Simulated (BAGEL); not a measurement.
# CH5Si (SMILES C[SiH2]) at UHF/6-31G(d) (density fitting with qzvpp-jkfit, spherical functions)

What is the vertical doublet–quartet gap of CH5Si at UHF/6-31G* (density fitting with qzvpp-jkfit, spherical functions)? 

The calculation is run with BAGEL 1.2.2.

2 further runs of the same task are left out: 2 set aside as unsound or not needed.

### 1 Starting point

CH5Si: 7 atoms, total charge 0, spin state doublet. As SMILES, `C[SiH2]`. The shape is that of a PBE0-D4/def2-TZVP optimisation.

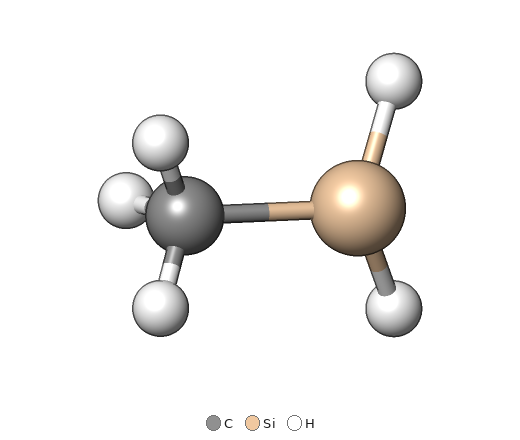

The structure, seen from a chosen angle (carbon grey, silicon light orange, hydrogen white).

### 2 A single-point energy at UHF/6-31G(d) (density fitting with qzvpp-jkfit, spherical functions)

hf.json

```json
{ "bagel" : [

{
  "title" : "molecule",
  "basis" : "6-31gs.json",
  "df_basis" : "qzvpp-jkfit",
  "angstrom" : "true",
  "geometry" : [
    { "atom" : "C", "xyz" : [   -0.122600,   -0.803200,    0.095200 ] },
    { "atom" : "Si", "xyz" : [    0.176200,    1.034800,    0.314000 ] },
    { "atom" : "H", "xyz" : [   -0.204800,   -1.054900,   -0.966600 ] },
    { "atom" : "H", "xyz" : [    0.699200,   -1.383300,    0.519500 ] },
    { "atom" : "H", "xyz" : [   -1.047100,   -1.107700,    0.589500 ] },
    { "atom" : "H", "xyz" : [   -0.951500,    1.846400,   -0.225700 ] },
    { "atom" : "H", "xyz" : [    1.450600,    1.468000,   -0.326000 ] }
  ]
},
{
  "title" : "uhf",
  "nopen" : 1
},
{
  "title" : "print",
  "file" : "orbitals.molden",
  "orbitals" : "true"
}

]}
```

The basis set 6-31G* is read from a file made from the Basis Set Exchange's data (not shown).

On the command line:

```console
$ BAGEL_NUM_THREADS=1 BAGEL hf.json > hf.out
```

Standard output:

```text
* using 1 threads per process

  ===============================================================
  ===============================================================

  *** Geometry ***

  { "atom" : "C", "xyz" : [     -0.231680,     -1.517828,      0.179902 ] },
  { "atom" : "Si", "xyz" : [      0.332970,      1.955489,      0.593374 ] },
  { "atom" : "H", "xyz" : [     -0.387016,     -1.993472,     -1.826609 ] },
  { "atom" : "H", "xyz" : [      1.321297,     -2.614058,      0.981713 ] },
  { "atom" : "H", "xyz" : [     -1.978732,     -2.093250,      1.113994 ] },
  { "atom" : "H", "xyz" : [     -1.798074,      3.489190,     -0.426511 ] },
  { "atom" : "H", "xyz" : [      2.741237,      2.774118,     -0.616051 ] },

  Number of auxiliary basis functions:      293

  Since a DF basis is specified, we compute 2- and 3-index integrals:
    o Being stored without compression. Storage requirement is 0.004 GB

  Number of basis functions:       42
  Number of electrons      :       25

    * METHOD: MOLECULE                             0.06

  *** Open-shell HF ***

  === Nuclear Repulsion ===
    55.6830771174

      * DIIS with orbital gradients will be used.

  === UHF iteration (6-31gs.json) ===
      0       -329.58506384          0.03609848           0.02
      1       -329.64041892          0.01363297           0.02
      2       -329.64832643          0.00601902           0.02
      3       -329.64992690          0.00133511           0.02
      4       -329.65016110          0.00025240           0.02
      5       -329.65018333          0.00006239           0.02
      6       -329.65018657          0.00002044           0.02
      7       -329.65018745          0.00000870           0.02
      8       -329.65018774          0.00000299           0.02
      9       -329.65018778          0.00000085           0.02
     10       -329.65018778          0.00000024           0.02
     11       -329.65018778          0.00000005           0.02
     12       -329.65018778          0.00000002           0.02
     13       -329.65018778          0.00000001           0.02
     14       -329.65018778          0.00000001           0.02
    * SCF iteration converged.

    * S^2 (UHF) is 0.7533

    * Permanent dipole moment:
           (    0.043999,     0.288044,    -0.029055) a.u.

    * METHOD: UHF                                  0.33

    * METHOD: PRINT                                0.00

  ===============================================================
```

Run time: 0.56 s. Hardware: 1 thread of Arm Neoverse V2, shared host.

### 3 The quartet

job.json

```json
{ "bagel": [

{
  "title": "molecule",
  "basis": "6-31gs.json",
  "df_basis": "qzvpp-jkfit",
  "angstrom": true,
  "geometry": [
    { "atom": "C", "xyz": [   -0.122600,   -0.803200,    0.095200 ] },
    { "atom": "Si", "xyz": [    0.176200,    1.034800,    0.314000 ] },
    { "atom": "H", "xyz": [   -0.204800,   -1.054900,   -0.966600 ] },
    { "atom": "H", "xyz": [    0.699200,   -1.383300,    0.519500 ] },
    { "atom": "H", "xyz": [   -1.047100,   -1.107700,    0.589500 ] },
    { "atom": "H", "xyz": [   -0.951500,    1.846400,   -0.225700 ] },
    { "atom": "H", "xyz": [    1.450600,    1.468000,   -0.326000 ] }
  ]
},
{
  "title": "uhf",
  "nopen": 3
},
{
  "title": "print",
  "file": "orbitals.molden",
  "orbitals": true
}

]}
```

The basis set 6-31G* is read from a file made from the Basis Set Exchange's data (not shown).

On the command line:

```console
$ BAGEL_NUM_THREADS=1 BAGEL job.json > job.out
```

Standard output:

```text
* using 1 threads per process

  ===============================================================
  ===============================================================

  *** Geometry ***

  { "atom" : "C", "xyz" : [     -0.231680,     -1.517828,      0.179902 ] },
  { "atom" : "Si", "xyz" : [      0.332970,      1.955489,      0.593374 ] },
  { "atom" : "H", "xyz" : [     -0.387016,     -1.993472,     -1.826609 ] },
  { "atom" : "H", "xyz" : [      1.321297,     -2.614058,      0.981713 ] },
  { "atom" : "H", "xyz" : [     -1.978732,     -2.093250,      1.113994 ] },
  { "atom" : "H", "xyz" : [     -1.798074,      3.489190,     -0.426511 ] },
  { "atom" : "H", "xyz" : [      2.741237,      2.774118,     -0.616051 ] },

  Number of auxiliary basis functions:      293

  Since a DF basis is specified, we compute 2- and 3-index integrals:
    o Being stored without compression. Storage requirement is 0.004 GB

  Number of basis functions:       42
  Number of electrons      :       25

    * METHOD: MOLECULE                             0.06

  *** Open-shell HF ***

  === Nuclear Repulsion ===
    55.6830771174

      * DIIS with orbital gradients will be used.

  === UHF iteration (6-31gs.json) ===
      0       -329.15970580          0.04072712           0.02
      1       -329.26107671          0.02544303           0.02
      2       -329.29238533          0.01267425           0.02
      3       -329.30387102          0.00374155           0.02
      4       -329.30996920          0.00183284           0.02
      5       -329.31245438          0.00098222           0.02
      6       -329.31369581          0.00059422           0.02
      7       -329.31468567          0.00041776           0.02
      8       -329.31523112          0.00025296           0.02
      9       -329.31543903          0.00016984           0.02
     10       -329.31552851          0.00011656           0.02
     11       -329.31553924          0.00005626           0.02
     12       -329.31554112          0.00003115           0.02
     13       -329.31554157          0.00002165           0.02
     14       -329.31554166          0.00002236           0.02
     15       -329.31554096          0.00001683           0.02
     16       -329.31554057          0.00000928           0.02
     17       -329.31554049          0.00000739           0.02
     18       -329.31554063          0.00000401           0.02
     19       -329.31554067          0.00000196           0.02
     20       -329.31554068          0.00000089           0.02
     21       -329.31554068          0.00000069           0.02
     22       -329.31554068          0.00000054           0.02
     23       -329.31554068          0.00000047           0.02
     24       -329.31554068          0.00000038           0.02
     25       -329.31554068          0.00000025           0.02
     26       -329.31554068          0.00000017           0.02
     27       -329.31554068          0.00000015           0.02
     28       -329.31554068          0.00000015           0.02
     29       -329.31554068          0.00000014           0.02
     30       -329.31554068          0.00000014           0.02
     31       -329.31554068          0.00000013           0.02
     32       -329.31554068          0.00000012           0.02
     33       -329.31554068          0.00000011           0.02
     34       -329.31554068          0.00000011           0.02
     35       -329.31554068          0.00000011           0.02
     36       -329.31554068          0.00000010           0.02
     37       -329.31554068          0.00000006           0.02
     38       -329.31554068          0.00000003           0.02
     39       -329.31554068          0.00000002           0.02
     40       -329.31554068          0.00000001           0.02
    * SCF iteration converged.

    * S^2 (UHF) is 3.7740

    * Permanent dipole moment:
           (    0.102928,     0.467031,     0.721877) a.u.

    * METHOD: UHF                                  0.81

    * METHOD: PRINT                                0.00

  ===============================================================
```

Wall time 1.1 s (1 thread of Arm Neoverse V2, shared host).

### 4 Results

At UHF/6-31G* (density fitting with qzvpp-jkfit, spherical functions):

```
                                        quantity          value
                           doublet: total energy  -329.65019 Eh
                          doublet: dipole moment         0.74 D
                                   doublet: ⟨S²⟩          0.753
                           quartet: total energy  -329.31554 Eh
                          quartet: dipole moment         2.20 D
                                   quartet: ⟨S²⟩          3.774
vertical energy of the quartet above the doublet       9.106 eV
```

At this shape the quartet lies 9.11 eV (210 kcal/mol) above the doublet.
